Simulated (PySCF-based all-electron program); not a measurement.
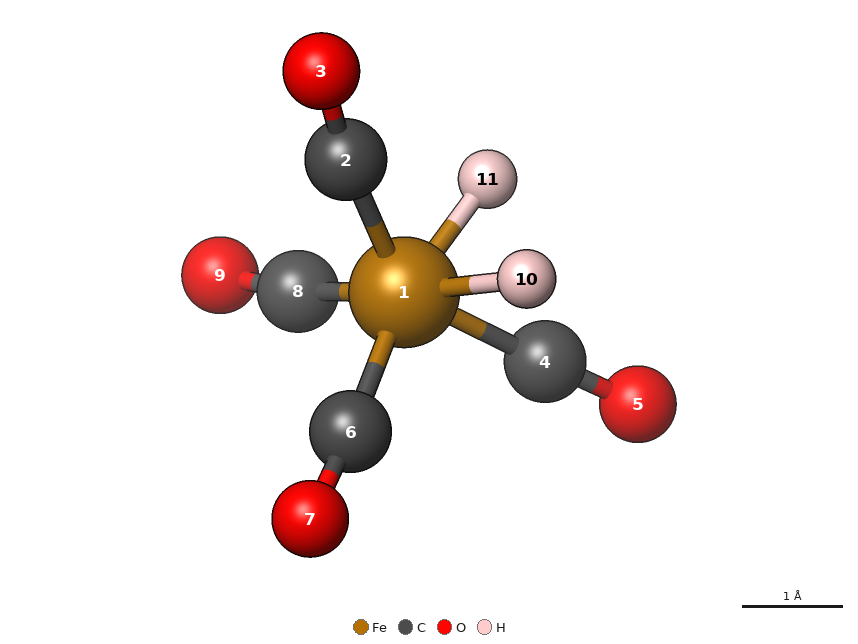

Source: calculation with PySCF-based all-electron program.

The view is orthographic, and the bar gives the scale. Charge 0, singlet. Geometry: a fixed input geometry, not necessarily a minimum.

Give an XYZ file in the frame of the picture: x to the right, y up, z towards the viewer, origin at the mean of the atomic positions.

```xyz
11
C4H2FeO4
Fe   0.00   0.04   0.00
C   -0.59   1.38   1.07
O   -0.83   2.27   1.74
C    1.42  -0.65  -0.82
O    2.35  -1.08  -1.33
C   -0.54  -1.36   0.89
O   -0.95  -2.23   1.54
C   -1.07   0.05  -1.33
O   -1.85   0.22  -2.16
H    1.23   0.18   1.04
H    0.84   1.18  -0.65
```
